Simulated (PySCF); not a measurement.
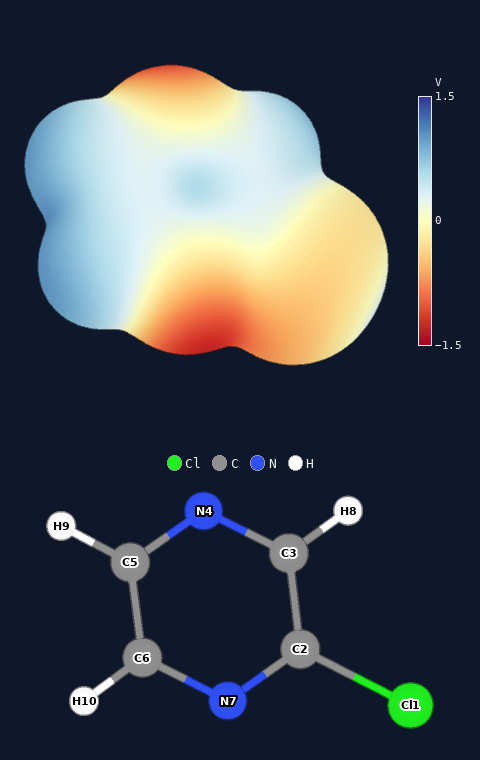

*C₄H₃ClN₂. The electrostatic potential painted on the density surface at 0.001 e/bohr³, seen at a tilt; the colour scale runs from red (negative) to blue (positive). The bare structure is drawn below in the same view.*

Geometry: GFN2-xTB.

Theory: B3LYP/pcSseg-1, SCF density, gas phase, non-relativistic in PySCF.

Input

```
{"job": {"kind": "nmr", "xc": "B3LYP", "basis": "pcSseg-1", "pop": false}, "charge": 0, "multiplicity": 1}
Cl     2.502760    -1.605267     0.011455
C      1.058470    -0.679461     0.000461
C      1.097133     0.715376     0.034992
N     -0.020980     1.413327     0.022375
C     -1.168470     0.749337    -0.021960
C     -1.196602    -0.637428    -0.051996
N     -0.078088    -1.346700    -0.041586
H      2.025694     1.265488     0.072879
H     -2.067755     1.347410    -0.032134
H     -2.116631    -1.203463    -0.084597
```

Run with:

```sh
OMP_NUM_THREADS=1 python ens_run.py task.json out
```

**Which sites attract a positive test charge, and which a negative one?**

A positive charge is drawn to the negative regions and a negative charge to the positive ones. The most negative region (about −1.2 V) lies over N7, the most positive (about +1.0 V) over C5, C6, H9 and H10. Cl1 shows a σ-hole: about +0.3 V at the tip opposite its bond, against about −0.3 V on its flanks. N7 is a likely acceptor of a hydrogen bond.

The B3LYP/pcSseg-1 NMR shielding run behind this (10 atoms in its input) took 14 s of wall time on one thread of Arm Neoverse V1, with a peak memory of 0.68 GiB. The host was shared with other jobs, which can slow a run.
